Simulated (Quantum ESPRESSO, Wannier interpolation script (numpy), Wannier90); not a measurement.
# Turning the moments of 2H RuFBr monolayer, part 2 of 2

Aim: see how the Hall vector of 2H RuFBr monolayer follows the direction of the moments.

Quantum ESPRESSO and Wannier90; PBE with U = 2 eV on Ru, plane waves, spinors with spin–orbit coupling; Wannier interpolation.

So far. Step 3 (Relaxation): Over 12 geometries the lattice constant goes from 3.308 to 3.465 Å and the thickness between the outer atoms from 3.15 to 3.02 Å; the total force ends at 0.009 eV/Å. Step 4 (The state with spin–orbit coupling, Quantum ESPRESSO): The run ends ferromagnetic, in the typed pattern.

**8. Sums over the zone**

Level of this step: Wannier interpolation of PBE+U plane-wave DFT on spinors with spin-orbit coupling, PseudoDojo norm-conserving fully relativistic potentials; rigid bands, intrinsic parts; majority spin along the axis (Wannier interpolation script (numpy)).

Now the model is summed over the zone. Several meshes show the convergence; the finer ones use the symmetry of the state to skip equivalent points.

A script takes Wannier90's subspace and gauge as they are, with no iterations of its own, and reads the exact spin matrices. Pairs of states closer than 0.02 eV are damped in the spin and orbital sums (the key broadening serves the optics alone). Meshes are rounded to multiples of the Wannier mesh, and the results are averaged over the point group, which imposes its zeros and equalities. The cell holds 15.9 Å along the normal, vacuum included. Logs give S/cm of that cell; tables and results give the sheet's conductance, and components with a current or field along the normal have no meaning. The axis is that of the majority spin, which the programs print as a positive magnetization.

File berry.in:

```
seed = w
model = wannier90
reduce_mesh = true
fermi_energy = -1.31215
temperature = 100
threads = 4
moments = -0.000 -0.000 2.808  0.000 -0.000 0.192  0.000 -0.000 0.295
meshes = 55 55 1  115 115 1  175 175 1
outer_window = -24.28 21.29
frozen_window = -24.28 1.88
broadening = 0.1
plane = -0.5 -0.5 -0.0  1 0 0  0 1 0
plane_points = 61
filled_bands = 22
```

On the command line:

```bash
python berry.py berry.in
```

Output:

```text
Wannier interpolation of Berry-phase quantities

 bands 94, functions 28, k-points 25 (5 5 1), neighbours 8
 states in the outer window: 88 to 93; frozen: 26 to 28
 subspace: Omega_I = 23.8247 A^2 [...]; least singular value of the projections 2.84e-01; [...]; share on the trial orbitals 0.9684
 total spread 30.7696 A^2
   n      centre (A)                     spread (A^2)
   1    0.0000    0.0000    8.7050     2.6537
   2    0.0000    0.0000    8.5333     2.3134
   3    0.0000    0.0000    8.1789     0.9145
   4    0.0000    0.0000    8.1631     1.0029
   5    0.0000    0.0093    8.1575     0.8524
   6    0.0000    0.0053    8.1314     1.0162
[...]
sums are averaged over 6 operations of the point group (3 with time reversal)
 model ready after 0 s

 anomalous Hall conductivity at the Fermi level (S/cm)
   mesh            T = 0: yz          zx          xy    |  T: yz          zx          xy       seconds   points summed
   55   55    1          0.0         0.0       -90.8  |         0.0         0.0       -90.2       0.6      3025
  115  115    1          0.0         0.0       -91.0  |         0.0         0.0       -90.2       0.5      2500
  175  175    1          0.0         0.0       -90.6  |         0.0         0.0       -90.1       1.0      5550
 mesh 55 55 1: spin Hall z:xy x:yz y:zx     -44.8      -2.2      -3.4; orbital     -29.7     -61.9      74.3; Nernst   0.000   0.000   0.043
 mesh 115 115 1: spin Hall z:xy x:yz y:zx     -44.8      -2.2      -3.4; orbital     -29.7     -61.9      74.3; Nernst   0.000   0.000   0.044
 mesh 175 175 1: spin Hall z:xy x:yz y:zx     -44.7      -2.2      -3.4; orbital     -29.7     -61.9      74.3; Nernst   0.000   0.000   0.045
 largest part removed by the averaging on the shifted mesh 55 55 1 (noise of model and mesh): ahc 0, shc 0, ohc 0

 at the Fermi level, T = 100 K: states below 22.004, density of states 0.065 /eV a cell
 anomalous Nernst conductivity yz zx xy (A/(m K)):     0.000     0.000     0.045
 plasma energies xx yy zz (eV):    0.322    0.322    0.000
 spin moment of the model (muB):    0.000    0.000    3.965
 orbital moment about the atoms (muB):   0.0000   0.0000   0.1815
 spin Hall conductivity ((hbar/e) S/cm); rows current, columns field
   x         0.1        0.0        0.0
             0.0       -0.1       -2.2
             0.0        3.4        0.0
   y         0.0       -0.1        2.2
            -0.1        0.0        0.0
            -3.4        0.0        0.0
   z         0.0      -44.7        0.0
            44.7        0.0        0.0
             0.0        0.0        0.0
 orbital (atom-centred) Hall conductivity ((hbar/e) S/cm); rows current, columns field
   x        -1.5        0.0        0.0
             0.0        1.5      -61.9
             0.0      -74.3        0.0
   y         0.0        1.5       61.9
             1.5        0.0        0.0
            74.3        0.0        0.0
   z         0.0      -29.7        0.0
            29.7        0.0        0.0
             0.0        0.0        0.0
[...]
curvature map on 61 x 61 points: largest |Omega| x y z (A^2)        1.1        1.1       38.0

 hybrid Wannier centres of the lowest 22 bands of the model
   normal  place   least direct gap (eV)   Chern number
   b3      0.0          0.079                  0

 done after 4 s
```

The job ended after 3.8 s (4 threads of AMD EPYC 9R45, shared host; peak memory 0.19 GiB).

The model follows the run's bands within 1.69 eV of the Fermi energy to 9.5 meV r.m.s. and 38 meV at worst, inside the 50 and 400 meV that were set as limits.

On the meshes from coarse to fine the Hall conductance at 100 K reads -0.371, -0.371 and -0.371 e²/h. The last step changes it by under 1 %, so at the Fermi energy the sum has settled for this model.

On the meshes from coarse to fine the spin Hall component z:xy at 100 K reads -0.184, -0.184 and -0.184 (hbar/e) e²/h. The last step changes it by under 1 %, so at the Fermi energy the sum has settled for this model.

The flow of the hybrid Wannier centres of the lowest 22 bands gives Chern number 0.

T = 100 K, mesh [175, 175, 1]. Anomalous Hall conductivity, xy against shift of the Fermi energy, zero at the neutral filling:

| shift of the Fermi energy (eV) | anomalous Hall conductivity, xy (e²/h) |
| --- | --- |
| -1.4 | -0.121 |
| -1.2 | -0.310 |
| -1.0 | -0.65 |
| -0.8 | -0.392 |
| -0.6 | 0.247 |
| -0.4 | -0.68 |
| -0.2 | -0.29 |
| 0.0 | -0.371 |
| 0.2 | -0.399 |
| 0.4 | -0.188 |
| 0.6 | -0.107 |
| 0.8 | -0.232 |
| 1.0 | -0.821 |
| 1.2 | -0.950 |
| 1.4 | 0.154 |

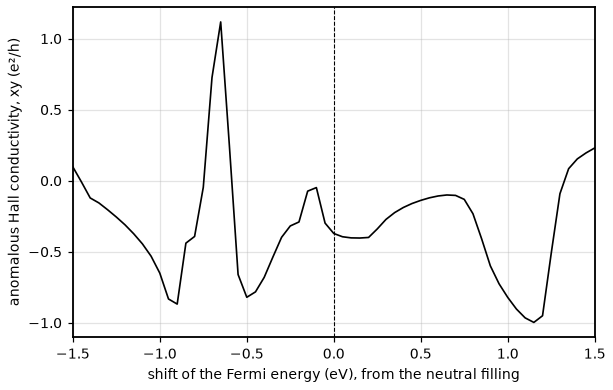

Anomalous Hall conductivity, xy, plotted against shift of the Fermi energy.

T = 100 K, mesh [175, 175, 1]. The spin Hall conductivity, z:xy by shift of the Fermi energy, zero at the neutral filling:

| shift of the Fermi energy (eV) | spin Hall conductivity, z:xy ((hbar/e) e²/h) |
| --- | --- |
| -1.4 | 0.0590 |
| -1.2 | 0.163 |
| -1.0 | 0.364 |
| -0.8 | 0.167 |
| -0.6 | 0.374 |
| -0.4 | 0.159 |
| -0.2 | -0.142 |
| 0.0 | -0.184 |
| 0.2 | -0.196 |
| 0.4 | -0.091 |
| 0.6 | -0.0540 |
| 0.8 | -0.124 |
| 1.0 | -0.42 |
| 1.2 | -0.487 |
| 1.4 | 0.0490 |

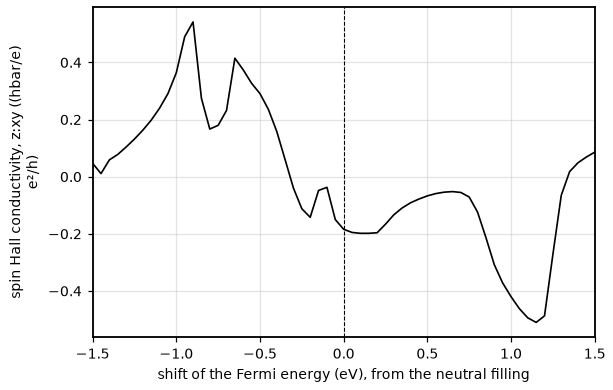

Spin Hall conductivity, z:xy against shift of the Fermi energy.

**9. Self-consistent run, Quantum ESPRESSO**

The moments are set along another axis, and the chain is run anew.

Starting order: parallel moments, majority spin along (1.00, 0.00, 0.00).

File scf.in:

```
&control
  calculation = 'scf', prefix = 'w', outdir = './tmp', pseudo_dir = './pseudo'
/
&system
  ibrav = 0, nat = 3, ntyp = 3
  ecutwfc = 71
  occupations = 'smearing', smearing = 'fd', degauss = 0.003675
  nbnd = 39
  noncolin = .true., lspinorb = .true.
  starting_magnetization(1) = 0.188, angle1(1) = 90.0000, angle2(1) = 0.0000
/
&electrons
  conv_thr = 1e-09, mixing_beta = 0.4, mixing_mode = 'plain', electron_maxstep = 100
/
CELL_PARAMETERS angstrom
 3.46534661 0.00000000 0.00000000
 -1.73267331 3.00107820 0.00000000
 0.00000000 0.00000000 15.95000000
ATOMIC_SPECIES
 Ru 1.0 Ru.upf
 F 1.0 F.upf
 Br 1.0 Br.upf
ATOMIC_POSITIONS crystal
 Ru -0.00000000 -0.00000000 0.51304213
 F 0.33333333 0.66666667 0.58800549
 Br 0.33333333 0.66666667 0.39895238
K_POINTS automatic
 7 7 1 0 0 0
HUBBARD ortho-atomic
 U Ru-4d 2.0
```

On the command line:

```bash
OMP_NUM_THREADS=1 mpirun -n 4 pw.x -nk 4 -in scf.in > scf.out
```

Output:

```text
[excerpt: banner, timings and solver notes left out]
[banner, memory and clock lines left out]
     bravais-lattice index     =            0
     lattice parameter (alat)  =       6.5486  a.u.
     unit-cell volume          =    1119.3896 (a.u.)^3
     number of atoms/cell      =            3
     number of atomic types    =            3
     number of electrons       =        30.00
[...]
Note: The following floating-point exceptions are signalling: IEEE_UNDERFLOW_FLAG IEEE_DENORMAL
Note: The following floating-point exceptions are signalling: IEEE_UNDERFLOW_FLAG IEEE_DENORMAL
Note: The following floating-point exceptions are signalling: IEEE_UNDERFLOW_FLAG IEEE_DENORMAL
Note: The following floating-point exceptions are signalling: IEEE_UNDERFLOW_FLAG IEEE_DENORMAL
Note: The following floating-point exceptions are signalling: IEEE_UNDERFLOW_FLAG IEEE_DENORMAL
[key lines of the parts left out:]
total magnetization       =     3.97     0.00     0.00 Bohr mag/cell
!    total energy              =    -282.72622786 Ry
the Fermi energy is    -1.3409 ev
convergence has been achieved in  19 iterations
```

The job ended after 74 s (4 MPI ranks; 5 min of CPU time).

Numbers from this step:

```
Fermi energy           : -1.341 eV
magnetization          : 3.97, 0, 0 μB
absolute magnetization : 3.99 μB
```

The run ends ferromagnetic, in the typed pattern.

**10. Wannier90**

Wannier90 is run for this member, with no localisation steps.

File w.win:

```
num_wann = 28
num_bands = 94
exclude_bands = 1-8
dis_win_max = 21.28
dis_froz_max = 1.96
dis_num_iter = 40
dis_conv_tol = 1e-7
dis_mix_ratio = 0.8
num_iter = 0
conv_tol = 1e-6
conv_window = 4
num_print_cycles = 50
guiding_centres = true
spinors = true
spn_formatted = true
write_u_matrices = true
begin projections
f=-0.000000,-0.000000,0.513042:s;d
f=0.333333,0.666667,0.588005:s;p
f=0.333333,0.666667,0.398952:s;p
end projections
begin unit_cell_cart
ang
 3.46534661 0.00000000 0.00000000
 -1.73267331 3.00107820 0.00000000
 0.00000000 0.00000000 15.95000000
end unit_cell_cart
begin atoms_frac
Ru -0.00000000 -0.00000000 0.51304213
F 0.33333333 0.66666667 0.58800549
Br 0.33333333 0.66666667 0.39895238
end atoms_frac
mp_grid = 5 5 1
begin kpoints
 0.0000000000 0.0000000000 0.0000000000
 0.0000000000 0.2000000000 0.0000000000
 0.0000000000 0.4000000000 0.0000000000
 ... (the rest of the uniform mesh)
end kpoints
```

On the command line:

```bash
OMP_NUM_THREADS=1 mpirun -n 4 wannier90.x w > wannier90.out
```

Output:

```text
[excerpt: banners, tables of k-points and intermediate centres left out]
                                    SYSTEM
                                    ------
                              Lattice Vectors (Ang)
                    a_1     3.465347   0.000000   0.000000
                    a_2    -1.732673   3.001078   0.000000
                    a_3     0.000000   0.000000  15.950000
                   Unit Cell Volume:     165.87643  (Ang^3)
                        Reciprocal-Space Vectors (Ang^-1)
                    b_1     1.813148   1.046821  -0.000000
[...]
 All done: wannier90 exiting
```

Wannier90's subspace iteration was stopped at its cap, which is common practice; the check of the interpolation is the first test of the model.

This step gave:

- gauge-invariant spread: 23.83 Å²
- diagonal spread: 0.02791 Å²
- off-diagonal spread: 6.947 Å²
- total spread: 30.80 Å²

Interpolated by postw90 (geninterp) along a path through the zone, the model misses the run's bands near the Fermi energy by 8.8 meV r.m.s. (39 meV at most).

**11. Sums over the zone**

The same sums are made on Wannier90's model.

File berry.in:

```
seed = w
model = wannier90
reduce_mesh = true
fermi_energy = -1.34804
temperature = 100
threads = 4
moments = 2.812 0.000 0.000  0.193 0.000 -0.000  0.294 0.000 -0.000
meshes = 55 55 1  115 115 1  175 175 1
outer_window = -24.28 21.28
frozen_window = -24.28 1.96
broadening = 0.1
plane = -0.5 -0.5 -0.0  1 0 0  0 1 0
plane_points = 61
filled_bands = 22
```

On the command line:

```bash
python berry.py berry.in
```

Output:

```text
Wannier interpolation of Berry-phase quantities

 bands 94, functions 28, k-points 25 (5 5 1), neighbours 8
 states in the outer window: 88 to 93; frozen: 26 to 28
 subspace: Omega_I = 23.8259 A^2 [...]; least singular value of the projections 2.84e-01; [...]; share on the trial orbitals 0.9684
 total spread 30.8009 A^2
   n      centre (A)                     spread (A^2)
   1   -0.0063    0.0004    8.6197     2.4956
   2    0.0063    0.0004    8.6197     2.4956
   3    0.0001    0.0000    8.1711     0.9593
   4   -0.0001    0.0000    8.1711     0.9593
   5    0.0004    0.0073    8.1446     0.9341
   6   -0.0004    0.0073    8.1446     0.9341
[...]
sums are averaged over 2 operations of the point group (0 with time reversal)
 model ready after 0 s

 anomalous Hall conductivity at the Fermi level (S/cm)
   mesh            T = 0: yz          zx          xy    |  T: yz          zx          xy       seconds   points summed
   55   55    1          0.0         0.0         0.0  |         0.0         0.0         0.0       0.6      3025
  115  115    1          0.0         0.0         0.0  |         0.0         0.0         0.0       1.3      6900
  175  175    1          0.0         0.0         0.0  |         0.0         0.0         0.0       2.7     15750
 mesh 55 55 1: spin Hall z:xy x:yz y:zx      -2.9      -1.2      -2.3; orbital    -104.1     -62.0      92.4; Nernst   0.000   0.000   0.000
 mesh 115 115 1: spin Hall z:xy x:yz y:zx      -2.9      -1.2      -2.3; orbital    -104.1     -62.0      92.4; Nernst   0.000   0.000   0.000
 mesh 175 175 1: spin Hall z:xy x:yz y:zx      -2.9      -1.2      -2.3; orbital    -104.1     -62.0      92.4; Nernst   0.000   0.000   0.000
 largest part removed by the averaging on the shifted mesh 55 55 1 (noise of model and mesh): ahc 0, shc 0, ohc 0

 at the Fermi level, T = 100 K: states below 22.000, density of states 0.000 /eV a cell
[...]
plasma energies xx yy zz (eV):    0.001    0.001    0.000
 spin moment of the model (muB):    3.975    0.000    0.000
 orbital moment about the atoms (muB):   0.2123   0.0000   0.0000
 spin Hall conductivity ((hbar/e) S/cm); rows current, columns field
   x        -0.2        0.0        0.0
             0.0        0.2       -1.2
             0.0        0.8        0.0
   y         0.0        0.2        1.6
             0.3        0.0        0.0
            -2.3        0.0        0.0
   z         0.0       -2.9       -0.1
             2.7        0.0        0.0
            -0.6        0.0        0.0
 orbital (atom-centred) Hall conductivity ((hbar/e) S/cm); rows current, columns field
   x        -9.4        0.0        0.0
             0.0        7.6      -62.0
             0.0      -94.5        0.1
   y         0.0        8.0       63.1
             8.2        0.0        0.0
            92.4        0.0        0.0
   z         0.0     -104.1        0.4
           104.9        0.0        0.0
            -0.3        0.0        0.0
[...]
curvature map on 61 x 61 points: largest |Omega| x y z (A^2)        1.1        1.1       84.6

 hybrid Wannier centres of the lowest 22 bands of the model
   normal  place   least direct gap (eV)   Chern number
   b3      0.0          0.260                  0

 done after 6 s
```

Run time: 6.3 s. Hardware: 4 threads; peak memory 0.19 GiB; 19 s of CPU time.

The model follows the run's bands within 1.81 eV of the Fermi energy to 8.8 meV r.m.s. and 39 meV at worst, inside the 50 and 400 meV that were set as limits.

The flow of the hybrid Wannier centres of the lowest 22 bands gives Chern number 0.

The magnetic point group allows no Hall current in the plane, so the Hall and Nernst sums vanish at every filling.

**12. Trends**

| run | Hall conductance, xy (e²/h) | miss along the path near the Fermi energy, r.m.s. (eV) |
| --- | --- | --- |
| spin along (0.00, 0.00, 1.00) | -0.371 | 0.0095 |
| spin along (1.00, 0.00, 0.00) | 0 | 0.0088 |

| run | least direct gap of the model (eV) | Chern number |
| --- | --- | --- |
| spin along (0.00, 0.00, 1.00) | 0.079 | 0 |
| spin along (1.00, 0.00, 0.00) | 0.260 | 0 |

**13. Results**

```json
{
  "Hall conductance, xy, spin along (0.00, 0.00, 1.00)": "-0.371 e²/h",
  "Hall conductance, xy, spin along (1.00, 0.00, 0.00)": "0 e²/h"
}
```

What this shows: The sheet's Hall conductance is -0.371 e²/h with the spin along the normal and 0 e²/h with it in the plane, where the symmetry of this direction forbids it at every filling. The Chern number of the lowest bands stays 0 over the series. The free energy is lowest for spin along (1.00, 0.00, 0.00), by 2.0 meV a cell; on these meshes that difference is a rough guide at best. Only the intrinsic part is computed; wherever there are carriers, scattering adds side-jump and skew parts of either sign. The typed magnetic state was kept; it was not shown to be the lowest, and a real sample may order otherwise.

[Logs and program files are shortened in this print: banners, set-up blocks, solver, clock and traceback lines can be left out without a mark of their own.]

[Logs are printed without paths, hosts, clocks, repeated set-up lines and the standing remarks that a program may print on its own settings, such as how far it seeks lower states.]

[Hosts, paths, dates, database ids (printed as entryN), source tags and the programs' standing remarks are cut or masked in the printed files.]

[Where a cell is said to come from a database of computed structures, the database is the Materials Project.]

[Lattice constants of own cells that a recipe calls measured were typed without a cited source.]

[This study's Quantum ESPRESSO runs used version 7.5.]
